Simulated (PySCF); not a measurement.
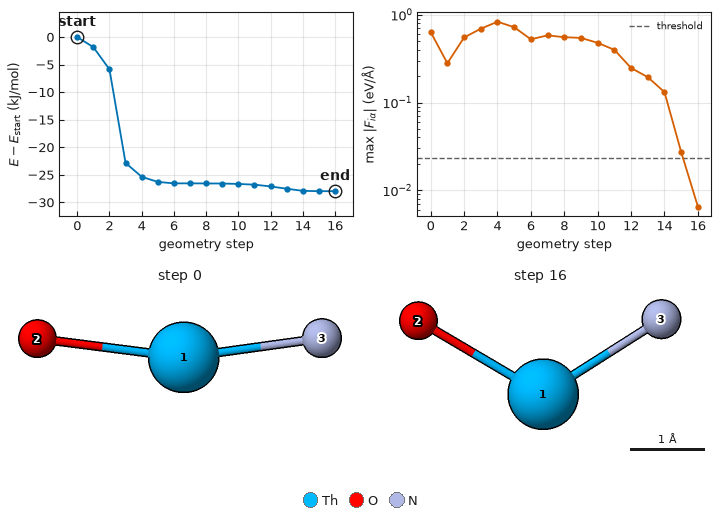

First and last geometry of a relaxation of ThNO (charge −1), with the history of the run. Style: ball-and-stick. Shown face on.

The start is a saddle point found before, displaced along its imaginary mode.

All numbers below come from RKS PBE, Th Stuttgart RSC 1997 with ECP60, O def2-SVP, N def2-SVP; non-relativistic Hamiltonian with scalar-relativistic core potentials; density fitting (PySCF 2.14.0).

The input:
```
mol = gto.M(atom='''
Th    -0.02930     0.00082    -0.02131
O      0.20621    -0.00581     1.97555
N      0.24990    -0.00704    -1.90347''',
    basis={'Th': 'Stuttgart RSC 1997', 'O': 'def2-SVP', 'N': 'def2-SVP'},
    ecp={'Th': 'Stuttgart RSC 1997'},
    charge=-1, spin=0)
mf = dft.RKS(mol, xc='PBE')
mf.grids.atom_grid = (50, 194)  # f atoms: at least (60, 302), unpruned
mf = mf.density_fit()  # Th AutoAux, O def2-universal-JKFIT, N def2-universal-JKFIT
mf.conv_tol = 1e-08; mf.max_cycle = 55
mf.kernel(dm0)
# quasi-Newton relaxation in Cartesian coordinates to a largest gradient under 0.00045 Eh/bohr, steps kept in the point group
```

Run as
```bash
OMP_NUM_THREADS=2 python run.py
```

**Read the history and describe the run.**

It converged. The energy falls by 28.0 kJ/mol in 16 geometry steps. The largest force component goes from 0.64 to 0.0065 eV/Å. Th1 moves most after the best rigid fit: 0.50 Å. Largest moves by element: Th 0.50 Å, N 0.38 Å, O 0.38 Å. Among the contacts that change: Th1–O2 2.011 → 1.975 Å, Th1–N3 1.903 → 1.909 Å. Bond angles that change, for instance: O2–Th1–N3 164.8° → 117.1°. Cost: 3.8 min on 2 threads of Arm Neoverse V2 (shared host), peak memory 0.81 GiB.

Limits of the set-up: the basis has no diffuse functions, which an anion needs.
